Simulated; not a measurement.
# Calculations on CH4S2Si

## 1. Relaxation

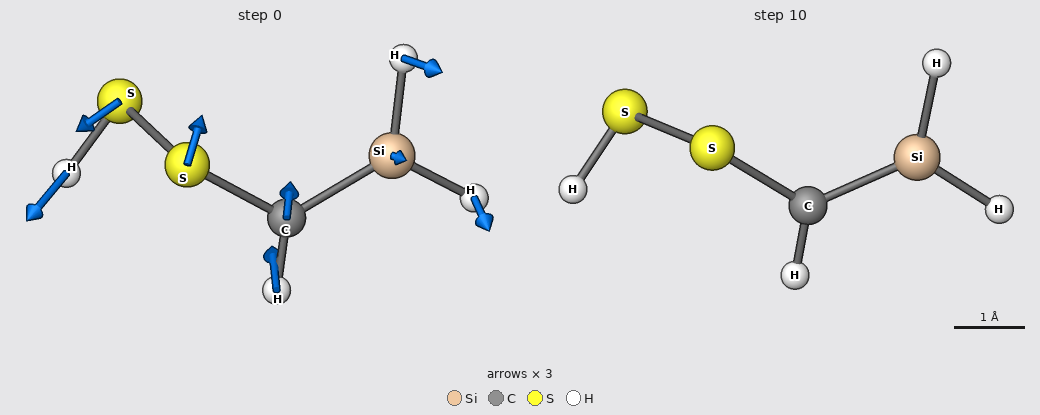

The structure of CH4S2Si before (left) and after (right) a relaxation, at one scale. The blue arrows give the displacements, 3 times their true length.

The picture is a ball-and-stick view, seen face on.

The run was meant to prepare an end point of a later path (torsion) calculation, from a guessed geometry; whether the relaxed structure still is that end point isn't judged here.

These are results of RHF/cc-pVDZ, not measurements.

Input file:
```yaml
crystal:
  periodic: [false, false, false]
  atoms:
    - { symbol: Si, position_ang: [-0.98986, 1.25993, 0.50859] }
    - { symbol: C, position_ang: [0.49323, 0.57454, -0.16215] }
    - { symbol: S, position_ang: [1.29397, -0.79928, 0.60394] }
    - { symbol: S, position_ang: [0.36418, -2.47288, -0.21011] }
    - { symbol: H, position_ang: [-1.67219, 2.38069, -0.11929] }
    - { symbol: H, position_ang: [-1.64009, 0.74403, 1.70116] }
    - { symbol: H, position_ang: [0.99528, 0.94282, -1.04502] }
    - { symbol: H, position_ang: [1.15549, -2.62986, -1.27713] }
basis:
  gaussian: { orbitals: cc-pVDZ }
hamiltonian:
  xc: hf
relax:
  f_tol: 0.015
  max_steps: 40
output:
  orbitals: {}
```

Run as
```bash
dft run input.yaml --threads 1 --pin off --max-ram 2048MiB --backend cpu --events-out ev --progress --plain --runs-dir out
```

Describe what moved and what it gained.

Answer. H8 moves most after the best rigid fit: 0.38 Å. Largest moves by element: H 0.38 Å, S 0.28 Å, C 0.23 Å, Si 0.09 Å. Among the contacts that change: Si1–C2 1.766 → 1.709 Å, Si1–H5 1.455 → 1.476 Å, Si1–H6 1.453 → 1.473 Å, S3–S4 2.080 → 2.095 Å. Bond angles that change, for instance: Si1–C2–H7 124.6° → 121.7°, S3–C2–H7 114.2° → 116.6°. Among other motions, groups turn about C2–S3 by about 25°. The energy falls by 11.5 kJ/mol in 10 geometry steps. Largest force component: 2 eV/Å at the start, 0.007 eV/Å at the end. The run took of the order of 20 core-seconds on a shared host.

## 2. Relaxation

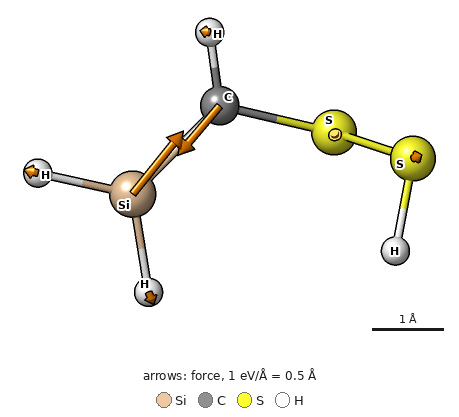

Starting geometry of CH₄S₂Si with the computed forces as orange arrows. A ball-and-stick model, seen face on.

The run was meant to prepare an end point of a later path (torsion) calculation, from a guessed geometry; whether the relaxed structure still is that end point isn't judged here.

Computed with RHF/cc-pVDZ.

Input file:
```yaml
crystal:
  periodic: [false, false, false]
  atoms:
    - { symbol: Si, position_ang: [-0.98986, 1.25993, 0.50859] }
    - { symbol: C, position_ang: [0.49323, 0.57454, -0.16215] }
    - { symbol: S, position_ang: [1.29397, -0.79928, 0.60394] }
    - { symbol: S, position_ang: [2.70237, 0.05318, 1.87589] }
    - { symbol: H, position_ang: [-1.67219, 2.38069, -0.11929] }
    - { symbol: H, position_ang: [-1.64009, 0.74403, 1.70116] }
    - { symbol: H, position_ang: [0.99528, 0.94282, -1.04502] }
    - { symbol: H, position_ang: [1.92744, 0.18205, 2.95858] }
basis:
  gaussian: { orbitals: cc-pVDZ }
hamiltonian:
  xc: hf
relax:
  f_tol: 0.015
  max_steps: 40
```

Command:
```bash
dft run input.yaml --threads 1 --pin off --max-ram 2048MiB --backend cpu --events-out ev --progress --plain --runs-dir out
```

Question: What follows when this structure is relaxed?

Answer: It isn't relaxed: the largest force vector, on Si1, is 2.34 eV/Å. The final displacements have little in common with the starting forces (cosine between the two patterns 0.09). H8 moves most after the best rigid fit: 0.41 Å. By element the largest moves are H 0.41 Å, S 0.32 Å, C 0.22 Å, Si 0.11 Å. Some distances before and after: Si1–C2 1.766 → 1.710 Å, Si1–H5 1.455 → 1.475 Å, Si1–H6 1.453 → 1.473 Å, S3–S4 2.080 → 2.092 Å. Among the angles between lasting bonds that change: Si1–C2–H7 124.6° → 121.5°, S3–C2–H7 114.2° → 116.3°. Among other motions, groups turn about C2–S3 by about 25°. After 10 geometry steps the energy has fallen by 2.96 kcal/mol. The largest force component goes from 1.9 to 0.011 eV/Å. The run took of the order of 17 core-seconds on a shared host.

## 3. Path

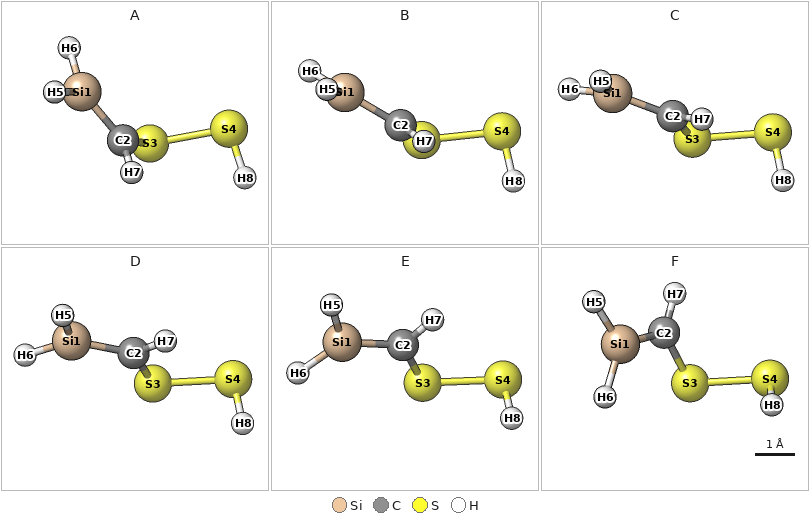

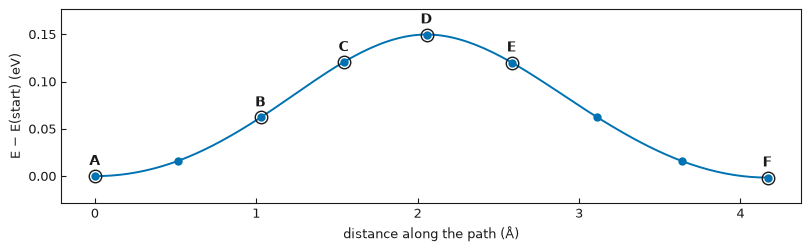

A nudged-elastic-band calculation for CH4S2Si. Images are numbered from 0 (start) to 8 (end). Frames A to F are images 0, 2, 3, 4, 5, 8. Style: ball-and-stick. Shown from a free direction.

Level of theory: RHF/cc-pVDZ. Set-up: 7 movable images; climbing image; force threshold 0.03 eV/Å; iteration limit 60; starting path by image-dependent pair potential.

### What happens along the path, and what is the barrier?

The motion is a rotation about the C2–S3 bond by about 135°. No bond forms or breaks between the ends. Among the angles between lasting bonds that change up to the highest image: Si1–C2–S3 121.6° → 127.3°, Si1–C2–H7 121.7° → 118.3°. The barrier is about 0.150 eV in both directions, with image 4 at the top; the ends have nearly the same energy. The band converged in 14 iterations, with a climbing image at the top.
